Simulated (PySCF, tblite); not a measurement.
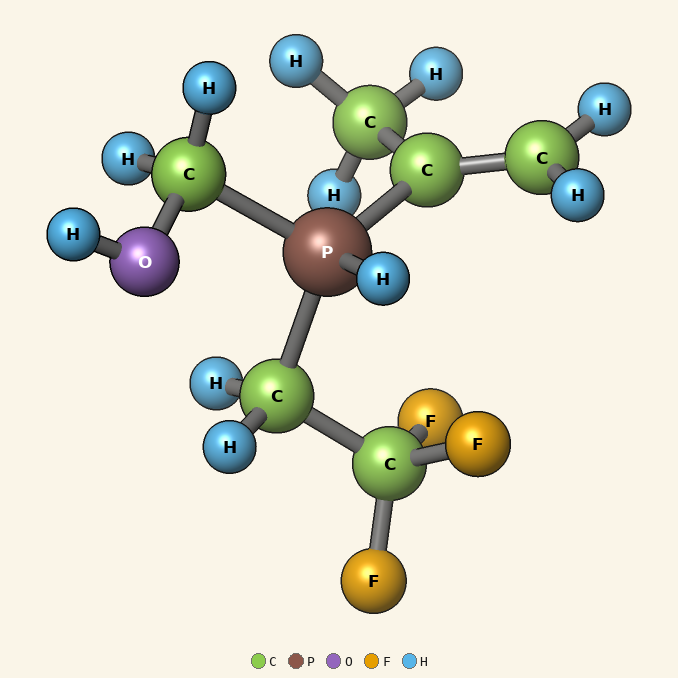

A ball-and-stick model of a molecule. Every bond is drawn as one stick, whatever its order.

Charge +1, singlet. Computed geometry: GFN2-xTB optimisation. A GFN2-xTB frequency run at this geometry shows a minimum.

Question: Count the atoms of each element.

Answer: C₆H₁₁F₃OP⁺, 22 atoms: 6 carbon, 11 hydrogen, 3 fluorine, 1 oxygen and 1 phosphorus.

Question: Name some functional groups or characteristic bonds that it holds.

Answer: Among them: alcohol, alkene, C–F bond.

Question: Count the bonded pairs by element.

Answer: 9 C–H, 3 C–C, 3 C–P, 3 C–F, 1 C–O, 1 P–H, 1 O–H.

More results for the same structure follow; atom numbers are the same in all pictures, views and colours differ.

Geometry

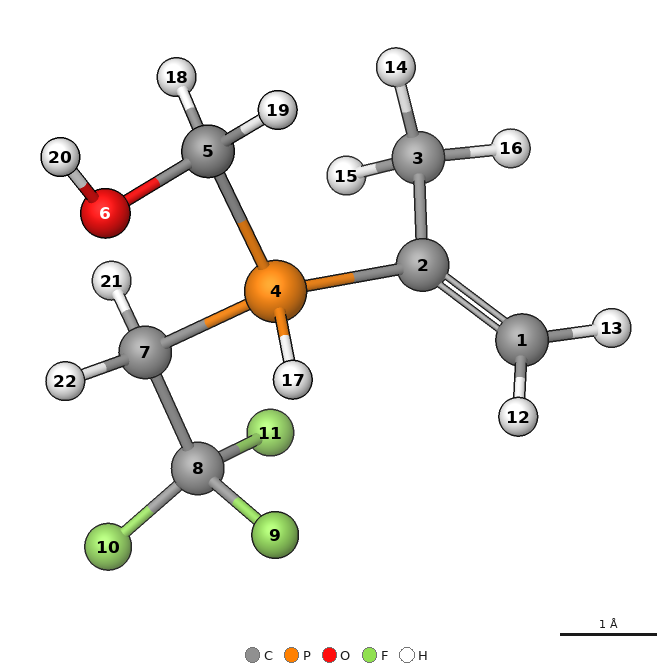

Atoms carry their numbers in the input. A GFN2-xTB frequency run at this geometry shows a minimum.

Give these bond angles: C1–C2–P4, C2–C3–H14, C2–P4–C5, C2–P4–C7, P4–C7–C8, P4–C7–H21, C5–P4–C7, C5–O6–H20, O6–C5–H18, C7–P4–H17, F9–C8–F11, F10–C8–F11.

```csv
angle,degrees
C1–C2–P4,118.4
C2–C3–H14,110.9
C2–P4–C5,116.0
C2–P4–C7,113.3
P4–C7–C8,106.7
P4–C7–H21,111.9
C5–P4–C7,104.7
C5–O6–H20,112.0
O6–C5–H18,112.9
C7–P4–H17,106.2
F9–C8–F11,106.2
F10–C8–F11,108.4
```

Charges

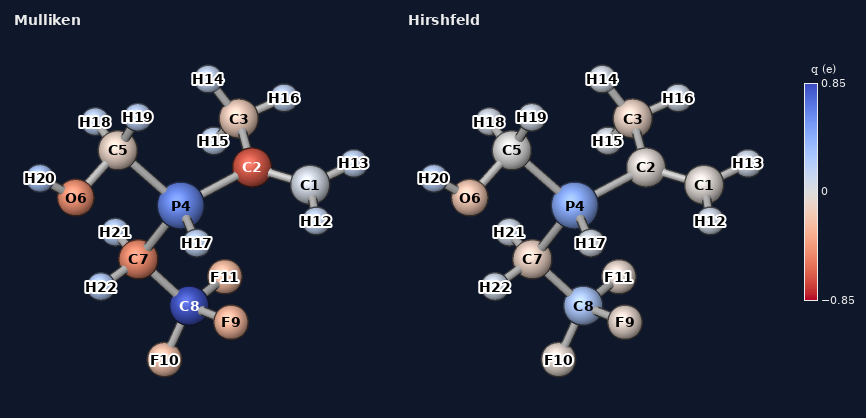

Atomic charges of one calculation by 2 schemes, on one colour scale. A GFN2-xTB frequency run at this geometry shows a minimum. Method: PBE0/pcSseg-1 (PySCF 2.14.0).

Question: Which scheme gives the most polar picture (largest mean size of the charges)?

Answer: The Mulliken charges are the largest in size here.

Question: On which atom do the schemes disagree most?

Answer: On C2 (from −0.65 to −0.03 e).

List the charges (e), one line for each set of equivalent atoms.

```tsv
atom	Mulliken	Hirshfeld
C1	0.05	−0.03
C2	−0.65	−0.03
C3	−0.14	−0.10
P4	0.61	0.44
C5	−0.10	0.00
O6	−0.45	−0.19
C7	−0.47	−0.11
C8	0.81	0.27
F9	−0.27	−0.07
F10	−0.22	−0.05
F11	−0.25	−0.07
H12	0.15	0.07
H13	0.17	0.09
H14	0.15	0.06
H15	0.16	0.06
H16	0.17	0.08
H17	0.17	0.06
H18	0.18	0.07
H19	0.19	0.08
H20	0.27	0.21
H21	0.22	0.08
H22	0.24	0.08
```

Electronic properties

A GFN2-xTB frequency run at this geometry shows a minimum. Method: PBE0/pcSseg-1, gas phase (PySCF 2.14.0).

What does the calculation give?

- HOMO energy (Kohn–Sham orbital): −12.56 eV
- LUMO energy (Kohn–Sham orbital): −5.37 eV
- HOMO–LUMO gap: 7.19 eV

Quadrupole coupling

A GFN2-xTB frequency run at this geometry shows a minimum. Electric field gradients from the ground-state density, PBE0/pcSseg-1 (PySCF 2.14.0), non-relativistic apart from any core potentials.

Give the largest field-gradient component, the quadrupole coupling constant and the asymmetry for 17O at O6 (Q = −25.6 mb), 2H at H12 (Q = 2.86 mb), 2H at H13 (Q = 2.86 mb), 2H at H14 (Q = 2.86 mb), 2H at H15 (Q = 2.86 mb).

```tsv
atom	V_zz (a.u.)	e²qQ/h (MHz)	η
O6	−2.051	12.33	0.95
H12	0.323	0.217	0.05
H13	0.325	0.218	0.03
H14	0.305	0.205	0.05
H15	0.304	0.204	0.05
```

Mulliken values depend strongly on the basis set and can even reverse the polarity of a bond. The geometry is semi-empirical. Around P such bond lengths and angles can be off by a tenth of an ångström or more and by several degrees, and values that hang on the shape move with them.

Run time: one of the runs behind this, the PBE0/pcSseg-1 NMR shielding run (22 atoms in its input), took 3.9 min on one thread (processor not recorded).
